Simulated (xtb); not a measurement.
## C$_{2}$H$_{6}$ClFSi: md calculation

C$_{2}$H$_{6}$ClFSi, SMILES FC(Cl)C[SiH3], set up with GFN-FF (xtb 6.7.1).

The geometry was optimised with GFN2-xTB.

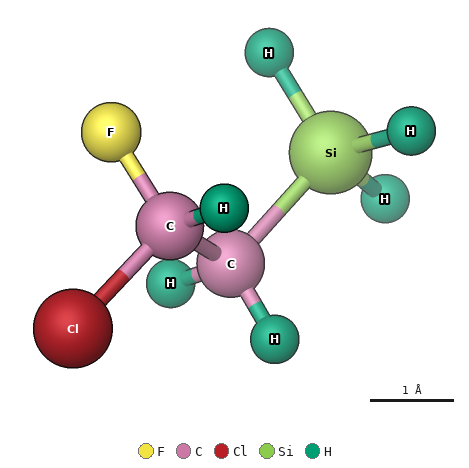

Figure 1. The structure (ball-and-stick view, seen at a tilt). Bond lengths as drawn: C–C 1.50 Å, C–Cl 1.80 Å, C–F 1.36 Å, C–H 1.09 to 1.10 Å, C–Si 1.91 Å and H–Si 1.46 Å.

Input (mol.json)
```
{"schema_name": "qcschema_molecule", "schema_version": 2, "symbols": ["F", "C", "Cl", "C", "Si", "H", "H", "H", "H", "H", "H"], "geometry": [-0.52408153, 0.21350693, 3.70017824, 1.23563144, -0.72750298, 2.07607391, 2.47073376, -3.56785395, 3.47648947, 0.09784246, -1.22561589, -0.47723899, -1.30056621, 1.78261645, -1.92078566, 2.7964394, 0.63154836, 2.02663489, 1.5618114, -2.00760346, -1.69383522, -1.3675022, -2.66002385, -0.27940168, -3.27429066, 2.76898545, -0.26916692, 0.74836745, 3.61869325, -2.21391431, -2.32079533, 1.06572617, -4.38591827], "molecular_charge": 0, "molecular_multiplicity": 1}
```

File xcontrol
```
$md
   temp=350
   time=0.2
   step=0.5
   dump=10.0
   hmass=1
   shake=0
   nvt=false
$end
```

Run on 1 thread of Arm Neoverse V1, 24 GiB of memory available, shared host.

Command:
```bash
xtb mol.json --input xcontrol --gff --md -P 1 > out.txt 2> xtb.err
```

What the program printed
```
* xtb version 6.7.1
########################################################################
[ERROR] Program stopped due to fatal error
-2- reading geometry input 'mol.json' failed
-1- JSON support not enabled
########################################################################
```

What the run reported

```json
{"quantity": "outcome", "value": "refused by the program"}
```

The program refused the input.

Time and hardware: the xtb run behind this (11 atoms in its input) lasted 0.02 s of wall time on one thread of Arm Neoverse V1. The machine was shared with other jobs, which can slow a run.
